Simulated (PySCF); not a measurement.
# C₃H₁₀SSi: core binding energies at several levels of theory

Aim: compute the core binding energies of C₃H₁₀SSi (`CSCC[SiH3]`) at several levels, and see how far they spread and what each costs.

Computed with PySCF 2.14.0, with density-fitted response routines of our own, on a single molecule in the gas phase. Atoms count from 0, in the outputs and in this text.

### Step 1. The starting structure

15 atoms, charge 0, multiplicity 1; geometry from: PBE0-D3(BJ)/def2-SVP.

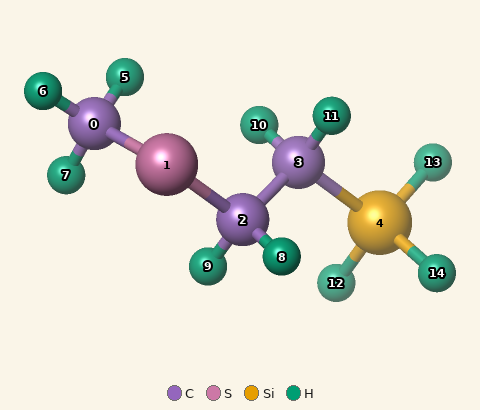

The starting geometry (carbon purple, sulfur pink, silicon amber, hydrogen teal), atoms numbered; sticks join atoms by distance.

### Step 2. Core-electron binding energies: SCAN, X2C

The job: settings as JSON, then the geometry in Å.

```
{"job": {"kind": "xps"}, "charge": 0, "multiplicity": 1}
C     -2.721425    -0.125899    -0.026308
S     -1.777315    -1.177046     1.094400
C     -0.128670    -1.074298     0.339008
C      0.554650     0.281064     0.455471
Si     2.297461     0.310073    -0.273666
H     -2.382306     0.920724    -0.001410
H     -3.765399    -0.156245     0.315888
H     -2.681761    -0.502713    -1.060039
H      0.452570    -1.850891     0.862345
H     -0.204306    -1.397730    -0.713123
H     -0.034350     1.059552    -0.059509
H      0.605450     0.584741     1.514621
H      2.253831    -0.019783    -1.732919
H      2.912014     1.662699    -0.107291
H      3.164796    -0.701139     0.407697
```

Method: delta-SCF UKS SCAN, pcX-2 on the ionised atom, pcseg-1 elsewhere, spin-free X2C.

Command:

```bash
OMP_NUM_THREADS=1 python probes_run.py task.json out
```

One launch serves the whole session: the jobs run in the order shown.

The program printed:

```text
ground state, core basis on atom 0 (C), 159 functions
  cycle   1  E = -809.44099663  |g| = 4.27e-01
  cycle   2  E = -809.40332486  |g| = 5.63e-01
  cycle   3  E = -809.49165697  |g| = 6.84e-02
  cycle   4  E = -809.49286772  |g| = 2.98e-02
  cycle   5  E = -809.49311374  |g| = 9.12e-03
  cycle   6  E = -809.49313136  |g| = 2.60e-03
  cycle   7  E = -809.49313579  |g| = 1.06e-03
  cycle   8  E = -809.49313685  |g| = 2.47e-04
  E(ground) = -809.54642693 Eh
hole in C 1s of atom 0
  cycle   1  E = -798.22037794  |g| = 1.50e+00
  cycle   2  E = -797.36571464  |g| = 1.91e+00
  cycle   3  E = -798.71757191  |g| = 3.90e-01
  cycle   4  E = -798.77235770  |g| = 1.79e-01
  cycle   5  E = -798.78951233  |g| = 6.29e-02
  cycle   6  E = -798.79138622  |g| = 1.82e-02
  cycle   7  E = -798.79157334  |g| = 6.00e-03
  cycle   8  E = -798.79160021  |g| = 2.45e-03
  cycle   9  E = -798.79160613  |g| = 1.23e-03
  cycle  10  E = -798.79160877  |g| = 5.20e-04
  cycle  11  E = -798.79160643  |g| = 2.26e-04
  E(ion) = -798.84501874 Eh   <S^2> = 0.7727   hole on atom = 1.000   binding energy = 291.200 eV
ground state, core basis on atom 1 (S), 170 functions
  cycle   1  E = -809.64297237  |g| = 4.06e-01
  cycle   2  E = -809.64285918  |g| = 4.37e-02
  cycle   3  E = -809.64228685  |g| = 6.13e-02
  cycle   4  E = -809.64330738  |g| = 5.80e-03
  cycle   5  E = -809.64331179  |g| = 1.79e-03
  cycle   6  E = -809.64331365  |g| = 2.96e-04
  E(ground) = -809.68205783 Eh
hole in S 1s of atom 1
  cycle   1  E = -717.41828212  |g| = 5.08e+00
  cycle   2  E = -715.50601321  |g| = 2.67e+00
  cycle   3  E = -702.79293486  |g| = 3.28e+00
  cycle   4  E = -718.60484392  |g| = 2.40e-01
  cycle   5  E = -718.61017342  |g| = 2.28e-01
  cycle   6  E = -718.63351236  |g| = 5.48e-02
  cycle   7  E = -718.63495462  |g| = 1.48e-02
  cycle   8  E = -718.63508247  |g| = 4.29e-03
  cycle   9  E = -718.63509235  |g| = 1.65e-03
  cycle  10  E = -718.63509274  |g| = 3.95e-04
  E(ion) = -718.66526810 Eh   <S^2> = 0.7516   hole on atom = 1.000   binding energy = 2476.693 eV
hole in S 2p of atom 1
  cycle   1  E = -802.97922779  |g| = 1.53e+00
  cycle   2  E = -801.09820896  |g| = 1.89e+00
  cycle   3  E = -803.12233676  |g| = 6.32e-01
  cycle   4  E = -803.41649640  |g| = 9.78e-02
  cycle   5  E = -803.41847807  |g| = 8.44e-02
  cycle   6  E = -803.42213167  |g| = 2.42e-02
  cycle   7  E = -803.42244258  |g| = 6.12e-03
  cycle   8  E = -803.42246391  |g| = 2.67e-03
  cycle   9  E = -803.42246800  |g| = 1.08e-03
  cycle  10  E = -803.42246930  |g| = 4.83e-04
  E(ion) = -803.46772320 Eh   <S^2> = 0.7530   hole on atom = 1.001   binding energy = 169.101 eV
  2p3/2 = 168.908 eV   2p1/2 = 170.170 eV
ground state, core basis on atom 2 (C), 159 functions
  cycle   1  E = -809.49336896  |g| = 6.34e-02
  cycle   2  E = -809.49308542  |g| = 4.42e-02
  cycle   3  E = -809.49342839  |g| = 2.64e-02
  cycle   4  E = -809.49361350  |g| = 4.54e-03
  cycle   5  E = -809.49361982  |g| = 6.79e-04
  cycle   6  E = -809.49362071  |g| = 1.92e-04
  E(ground) = -809.54701753 Eh
hole in C 1s of atom 2
  cycle   1  E = -798.20904453  |g| = 1.51e+00
  cycle   2  E = -797.08501754  |g| = 2.08e+00
  cycle   3  E = -798.70683433  |g| = 4.15e-01
  cycle   4  E = -798.77178810  |g| = 1.78e-01
  cycle   5  E = -798.78884442  |g| = 5.76e-02
  cycle   6  E = -798.79046264  |g| = 1.47e-02
  cycle   7  E = -798.79058576  |g| = 6.10e-03
  cycle   8  E = -798.79061534  |g| = 2.62e-03
  cycle   9  E = -798.79062217  |g| = 1.50e-03
  cycle  10  E = -798.79062498  |g| = 6.24e-04
  cycle  11  E = -798.79062454  |g| = 2.44e-04
  E(ion) = -798.84409734 Eh   <S^2> = 0.7761   hole on atom = 1.000   binding energy = 291.241 eV
ground state, core basis on atom 3 (C), 159 functions
  cycle   1  E = -809.49336639  |g| = 5.82e-02
  cycle   2  E = -809.49330071  |g| = 2.41e-02
  cycle   3  E = -809.49330913  |g| = 2.33e-02
  cycle   4  E = -809.49344645  |g| = 2.17e-03
  cycle   5  E = -809.49344975  |g| = 5.03e-04
  cycle   6  E = -809.49345096  |g| = 5.51e-05
  E(ground) = -809.54701832 Eh
hole in C 1s of atom 3
  cycle   1  E = -798.24404111  |g| = 1.51e+00
  cycle   2  E = -797.14539378  |g| = 2.05e+00
  cycle   3  E = -798.72950400  |g| = 4.24e-01
  cycle   4  E = -798.77990025  |g| = 2.76e-01
  cycle   5  E = -798.82216023  |g| = 6.76e-02
  cycle   6  E = -798.82402123  |g| = 1.73e-02
  cycle   7  E = -798.82417745  |g| = 7.48e-03
  cycle   8  E = -798.82421072  |g| = 2.73e-03
  cycle   9  E = -798.82421539  |g| = 1.19e-03
  cycle  10  E = -798.82421653  |g| = 4.14e-04
  E(ion) = -798.87664691 Eh   <S^2> = 0.7690   hole on atom = 1.000   binding energy = 290.356 eV
ground state, core basis on atom 4 (Si), 170 functions
  cycle   1  E = -809.58605892  |g| = 2.87e-01
  cycle   2  E = -809.58612453  |g| = 3.46e-02
  cycle   3  E = -809.58611007  |g| = 2.58e-02
  cycle   4  E = -809.58621239  |g| = 6.90e-03
  cycle   5  E = -809.58622553  |g| = 6.81e-04
  cycle   6  E = -809.58622487  |g| = 1.52e-04
  E(ground) = -809.59843499 Eh
hole in Si 1s of atom 4
  cycle   1  E = -740.66424332  |g| = 4.35e+00
  cycle   2  E = -738.89183561  |g| = 2.59e+00
  cycle   3  E = -732.35963812  |g| = 2.67e+00
  cycle   4  E = -741.61445928  |g| = 4.32e-01
  cycle   5  E = -741.64813484  |g| = 3.69e-01
  cycle   6  E = -741.71948537  |g| = 8.98e-02
  cycle   7  E = -741.72387372  |g| = 2.06e-02
  cycle   8  E = -741.72407383  |g| = 9.44e-03
  cycle   9  E = -741.72411903  |g| = 3.77e-03
  cycle  10  E = -741.72412668  |g| = 6.27e-04
  cycle  11  E = -741.72412745  |g| = 3.41e-04
  E(ion) = -741.74436978 Eh   <S^2> = 0.7525   hole on atom = 1.000   binding energy = 1846.403 eV
hole in Si 2p of atom 4
  cycle   1  E = -805.32293635  |g| = 1.23e+00
  cycle   2  E = -803.70071165  |g| = 1.61e+00
  cycle   3  E = -805.29636656  |g| = 6.96e-01
  cycle   4  E = -805.63285017  |g| = 1.30e-01
  cycle   5  E = -805.64160320  |g| = 1.04e-01
  cycle   6  E = -805.64724564  |g| = 3.32e-02
  cycle   7  E = -805.64783053  |g| = 7.90e-03
  cycle   8  E = -805.64786110  |g| = 3.53e-03
  cycle   9  E = -805.64786922  |g| = 1.04e-03
  cycle  10  E = -805.64786928  |g| = 2.21e-04
  E(ion) = -805.67172027 Eh   <S^2> = 0.7525   hole on atom = 1.002   binding energy = 106.851 eV
  2p3/2 = 106.650 eV   2p1/2 = 107.273 eV
```

Run time: 54 s. Hardware: 1 thread of Arm Neoverse V1, shared host; peak memory 0.66 GiB.

The holes in one table. −ε is the ground-state orbital energy:

| hole | stands for | environment | ΔSCF (eV; 2p as the shell's mean) | −ε (eV) | ⟨S²⟩ |
| --- | --- | --- | --- | --- | --- |
| C1s on C0 | C0 | methyl carbon bonded to S | 291.20 | 274.4 | 0.773 |
| S1s on S1 | S1 | sulfide sulfur | 2476.69 | 2414.6 | 0.752 |
| S2p on S1 | S1 | sulfide sulfur | 169.33 | 157.7 | 0.753 |
| C1s on C2 | C2 | sp3 CH2 bonded to S | 291.24 | 274.7 | 0.776 |
| C1s on C3 | C3 | sp3 CH2 bonded to Si | 290.36 | 273.8 | 0.769 |
| Si1s on Si4 | Si4 | silicon bonded to C, 3 H | 1846.40 | 1793.3 | 0.752 |
| Si2p on Si4 | Si4 | silicon bonded to C, 3 H | 106.86 | 96.1 | 0.753 |

With the spin-orbit splitting: S1 2p3/2 168.91, 2p1/2 170.17 eV; Si4 2p3/2 106.65, 2p1/2 107.27 eV. The table gives each 2p level as the mean over the whole 2p shell (two parts 2p3/2, one part 2p1/2), which differs a little from the single hole in the log.

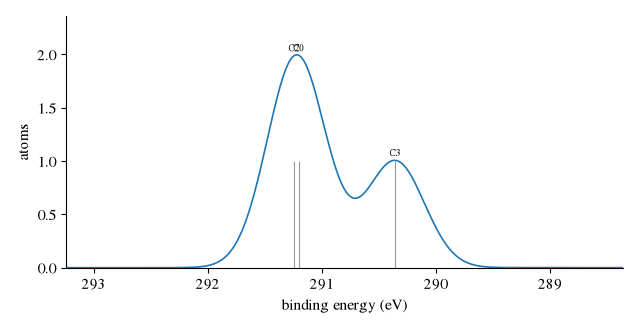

The C1s photoelectron lines, weighted by the number of atoms. Lines are broadened to a width of 0.60 eV (Gaussian).

### Step 3. Core-electron binding energies: B3LYP, X2C

The job, as its differences from that of step 2:

```diff
@@ -1,2 +1,2 @@
-{"job": {"kind": "xps"}, "charge": 0, "multiplicity": 1}
+{"job": {"kind": "xps", "xc": "B3LYP"}, "charge": 0, "multiplicity": 1}
 C     -2.721425    -0.125899    -0.026308
```

With the program's defaults for keys left out, this is: delta-SCF UKS B3LYP, pcX-2 on the ionised atom, pcseg-1 elsewhere, spin-free X2C.

The program printed:

```text
ground state, core basis on atom 0 (C), 159 functions
  cycle   1  E = -809.56345284  |g| = 3.33e-01
  cycle   2  E = -809.55568499  |g| = 3.82e-01
  cycle   3  E = -809.59478033  |g| = 4.81e-02
  cycle   4  E = -809.59534663  |g| = 1.89e-02
  cycle   5  E = -809.59545000  |g| = 5.42e-03
  cycle   6  E = -809.59545815  |g| = 1.37e-03
  cycle   7  E = -809.59545706  |g| = 3.96e-04
  E(ground) = -809.59508164 Eh
hole in C 1s of atom 0
  cycle   1  E = -798.32831402  |g| = 1.51e+00
  cycle   2  E = -797.67417575  |g| = 1.82e+00
  cycle   3  E = -798.84878206  |g| = 3.05e-01
  cycle   4  E = -798.88490466  |g| = 1.11e-01
  cycle   5  E = -798.89132019  |g| = 3.58e-02
  cycle   6  E = -798.89196053  |g| = 7.96e-03
  cycle   7  E = -798.89199997  |g| = 2.07e-03
  cycle   8  E = -798.89200469  |g| = 1.09e-03
  cycle   9  E = -798.89200621  |g| = 4.32e-04
  E(ion) = -798.89159867 Eh   <S^2> = 0.7617   hole on atom = 1.000   binding energy = 291.257 eV
ground state, core basis on atom 1 (S), 170 functions
  cycle   1  E = -809.73246757  |g| = 2.25e-01
  cycle   2  E = -809.73257856  |g| = 4.20e-02
  cycle   3  E = -809.73261352  |g| = 2.66e-02
  cycle   4  E = -809.73273245  |g| = 5.56e-03
  cycle   5  E = -809.73274124  |g| = 1.23e-03
  cycle   6  E = -809.73274022  |g| = 1.15e-04
  E(ground) = -809.73245989 Eh
hole in S 1s of atom 1
  cycle   1  E = -717.58611544  |g| = 5.14e+00
  cycle   2  E = -717.63511759  |g| = 2.31e+00
  cycle   3  E = -718.26381205  |g| = 9.98e-01
  cycle   4  E = -718.75060904  |g| = 2.78e-01
  cycle   5  E = -718.78546317  |g| = 1.12e-01
  cycle   6  E = -718.79212557  |g| = 1.71e-02
  cycle   7  E = -718.79226184  |g| = 4.76e-03
  cycle   8  E = -718.79227139  |g| = 1.64e-03
  cycle   9  E = -718.79227293  |g| = 3.87e-04
  E(ion) = -718.79189126 Eh   <S^2> = 0.7516   hole on atom = 1.000   binding energy = 2474.619 eV
hole in S 2p of atom 1
  cycle   1  E = -803.09435437  |g| = 1.53e+00
  cycle   2  E = -802.94143731  |g| = 1.32e+00
  cycle   3  E = -803.48275365  |g| = 2.73e-01
  cycle   4  E = -803.52083833  |g| = 1.06e-01
  cycle   5  E = -803.52605381  |g| = 4.00e-02
  cycle   6  E = -803.52690521  |g| = 2.90e-03
  cycle   7  E = -803.52690995  |g| = 9.10e-04
  cycle   8  E = -803.52691011  |g| = 4.25e-04
  E(ion) = -803.52652367 Eh   <S^2> = 0.7517   hole on atom = 1.001   binding energy = 168.872 eV
  2p3/2 = 168.604 eV   2p1/2 = 169.839 eV
ground state, core basis on atom 2 (C), 159 functions
  cycle   1  E = -809.59576718  |g| = 4.26e-02
  cycle   2  E = -809.59571926  |g| = 2.03e-02
  cycle   3  E = -809.59573851  |g| = 1.82e-02
  cycle   4  E = -809.59582720  |g| = 1.29e-03
  cycle   5  E = -809.59582714  |g| = 2.47e-04
  E(ground) = -809.59546794 Eh
hole in C 1s of atom 2
  cycle   1  E = -798.31820696  |g| = 1.52e+00
  cycle   2  E = -797.44866310  |g| = 1.97e+00
  cycle   3  E = -798.84132174  |g| = 3.27e-01
  cycle   4  E = -798.88421829  |g| = 1.14e-01
  cycle   5  E = -798.89095299  |g| = 3.34e-02
  cycle   6  E = -798.89151893  |g| = 7.11e-03
  cycle   7  E = -798.89155022  |g| = 2.03e-03
  cycle   8  E = -798.89155540  |g| = 1.02e-03
  cycle   9  E = -798.89155639  |g| = 3.97e-04
  E(ion) = -798.89121558 Eh   <S^2> = 0.7625   hole on atom = 1.000   binding energy = 291.278 eV
ground state, core basis on atom 3 (C), 159 functions
  cycle   1  E = -809.59559871  |g| = 4.24e-02
  cycle   2  E = -809.59557485  |g| = 1.79e-02
  cycle   3  E = -809.59559906  |g| = 1.48e-02
  cycle   4  E = -809.59565004  |g| = 7.36e-04
  cycle   5  E = -809.59565098  |g| = 1.73e-04
  E(ground) = -809.59528866 Eh
hole in C 1s of atom 3
  cycle   1  E = -798.35230984  |g| = 1.52e+00
  cycle   2  E = -797.58486019  |g| = 1.90e+00
  cycle   3  E = -798.87572870  |g| = 3.16e-01
  cycle   4  E = -798.91001391  |g| = 1.59e-01
  cycle   5  E = -798.92362610  |g| = 3.87e-02
  cycle   6  E = -798.92431291  |g| = 8.10e-03
  cycle   7  E = -798.92435154  |g| = 2.16e-03
  cycle   8  E = -798.92435547  |g| = 1.08e-03
  cycle   9  E = -798.92435658  |g| = 4.90e-04
  E(ion) = -798.92403983 Eh   <S^2> = 0.7602   hole on atom = 1.000   binding energy = 290.379 eV
ground state, core basis on atom 4 (Si), 170 functions
  cycle   1  E = -809.66148617  |g| = 1.64e-01
  cycle   2  E = -809.66157348  |g| = 3.61e-02
  cycle   3  E = -809.66161116  |g| = 2.21e-02
  cycle   4  E = -809.66168425  |g| = 7.00e-03
  cycle   5  E = -809.66169861  |g| = 6.71e-04
  cycle   6  E = -809.66169783  |g| = 1.36e-04
  E(ground) = -809.66162499 Eh
hole in Si 1s of atom 4
  cycle   1  E = -740.77761888  |g| = 4.39e+00
  cycle   2  E = -739.80300717  |g| = 2.37e+00
  cycle   3  E = -737.39953629  |g| = 2.03e+00
  cycle   4  E = -741.79520896  |g| = 3.17e-01
  cycle   5  E = -741.83131077  |g| = 2.17e-01
  cycle   6  E = -741.85509472  |g| = 4.91e-02
  cycle   7  E = -741.85648512  |g| = 9.94e-03
  cycle   8  E = -741.85654518  |g| = 2.97e-03
  cycle   9  E = -741.85654983  |g| = 1.38e-03
  cycle  10  E = -741.85655114  |g| = 4.65e-04
  E(ion) = -741.85648934 Eh   <S^2> = 0.7519   hole on atom = 1.000   binding energy = 1845.072 eV
hole in Si 2p of atom 4
  cycle   1  E = -805.40597842  |g| = 1.22e+00
  cycle   2  E = -804.46948151  |g| = 1.45e+00
  cycle   3  E = -805.54983370  |g| = 5.06e-01
  cycle   4  E = -805.73040508  |g| = 7.72e-02
  cycle   5  E = -805.73299619  |g| = 6.24e-02
  cycle   6  E = -805.73494567  |g| = 2.03e-02
  cycle   7  E = -805.73516435  |g| = 3.65e-03
  cycle   8  E = -805.73517113  |g| = 1.38e-03
  cycle   9  E = -805.73517120  |g| = 4.80e-04
  E(ion) = -805.73514403 Eh   <S^2> = 0.7525   hole on atom = 1.002   binding energy = 106.845 eV
  2p3/2 = 106.646 eV   2p1/2 = 107.265 eV
```

It took 65 s on 1 thread of Arm Neoverse V1, shared host; peak memory 0.76 GiB.

The holes in one table. −ε is the ground-state orbital energy:

| hole | stands for | environment | ΔSCF (eV; 2p as the shell's mean) | −ε (eV) | ⟨S²⟩ |
| --- | --- | --- | --- | --- | --- |
| C1s on C0 | C0 | methyl carbon bonded to S | 291.26 | 277.7 | 0.762 |
| S1s on S1 | S1 | sulfide sulfur | 2474.62 | 2424.8 | 0.752 |
| S2p on S1 | S1 | sulfide sulfur | 169.02 | 160.0 | 0.752 |
| C1s on C2 | C2 | sp3 CH2 bonded to S | 291.28 | 278.0 | 0.762 |
| C1s on C3 | C3 | sp3 CH2 bonded to Si | 290.38 | 277.0 | 0.760 |
| Si1s on Si4 | Si4 | silicon bonded to C, 3 H | 1845.07 | 1802.8 | 0.752 |
| Si2p on Si4 | Si4 | silicon bonded to C, 3 H | 106.85 | 98.7 | 0.752 |

With the spin-orbit splitting: S1 2p3/2 168.60, 2p1/2 169.84 eV; Si4 2p3/2 106.65, 2p1/2 107.26 eV. The table gives each 2p level as the mean over the whole 2p shell (two parts 2p3/2, one part 2p1/2), which differs a little from the single hole in the log.

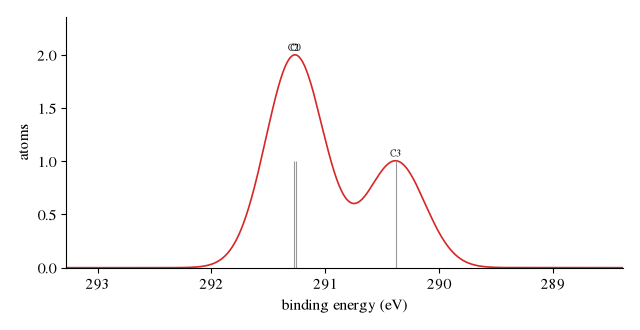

The C1s photoelectron lines, weighted by the number of atoms. Lines are broadened to a width of 0.60 eV (Gaussian).

(Continued in part 2 of 4.)
